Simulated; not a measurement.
# Rh/LiH/Pt: predicting the current at a higher bias

How it was computed: unnamed code, plane waves with PAW datasets, PBE. The lower electrode is Rh (fcc 111), the upper Pt (fcc 111) and the barrier 5 atomic planes of LiH (rock salt 111), 9.5 Å between the electrodes' last planes; the interfaces come from a short slab relaxed first (with D3(BJ) where the barrier is layered). Density and potential are solved under bias with the ions held; a positive bias raises the lower lead's Fermi level. The zero-bias conductance is G₀ = 8.47e12 S/m². The mesh check is the change of the current on every other mesh point.

Runs in hand:

```tsv
V (V)	J (ampere/m²)	J / G₀V	mesh check (%)	lead misfit (meV)
−0.20	−1.39e12	0.8223	6	31
+0.20	1.71e12	1.0116	14	30
```

Q: Write J = G₀V (1 + aV + bV²), the first terms of a series in the bias, fix a and b from the two rows, and predict J at +0.3 V.

**Worked fit.** The odd part gives a = (1.0116 − 0.8223) / (2 × 0.2) = 0.473 V⁻¹, and the even part b = ((1.0116 + 0.8223) / 2 − 1) / 0.2² = −2.076 V⁻². At 0.3 V the bracket is 1 + (0.142) + (−0.187) = 0.955, so J = 2.43e12 ampere/m².

What the calculation gave: The run gave 2.65e12 ampere/m² (J / G₀V = 1.043), with a mesh check of 19 %. The prediction is 0.916 times that, a miss under 10 %. The agreement is closer than the mesh checks warrant. The even part b rests on a departure from 1 smaller than the two mesh checks could make it, so its size and sign weren't secure.

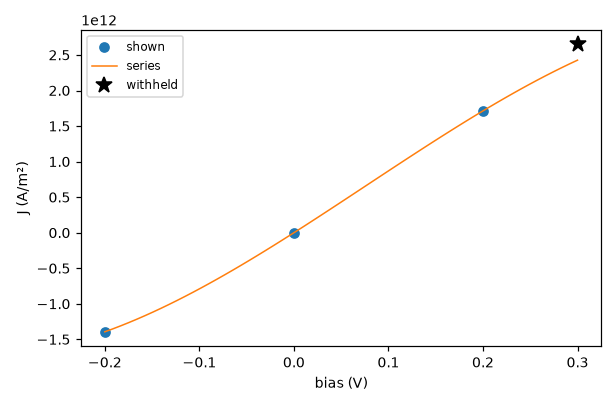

Series and withheld point.

**Limits.** The interfaces are ideal, one cell wide, strained to a common net and relaxed from one registry with their symmetry kept. No spin-orbit coupling, phonons, disorder or image charges enter. The rows shown are chosen by tests on error estimates (under 100 to 120 %), lead steps (under 150 meV, though the program warns over 25), intact interfaces and, for fits, a steady trend in the rows shown; the data set holds 87 series of this kind, and not all pass.

Wall times in the study that this comes from, which may hold more runs than are used here (PBE, cutoff 420 eV), all on 4 threads of Arm Neoverse V2, shared host:

| run | formula | atoms | k-mesh | wall time |
| --- | --- | --- | --- | --- |
| cell relaxation | Rh | 3 | 18×18×5 | 6.6 s |
| cell relaxation | Pt | 3 | 18×18×4 | 7.5 s |
| relaxation of atoms | Li5H4Pt4Rh4 | 17 | 12×12×1 | 39 s |
| SCF and current under bias | Li3H2Pt10Rh11 | 26 | 12×12×1 | 13 min |

[Logs are printed without paths, hosts, clocks, repeated set-up lines and the standing remarks that a program may print on its own settings, such as how far it seeks lower states.]
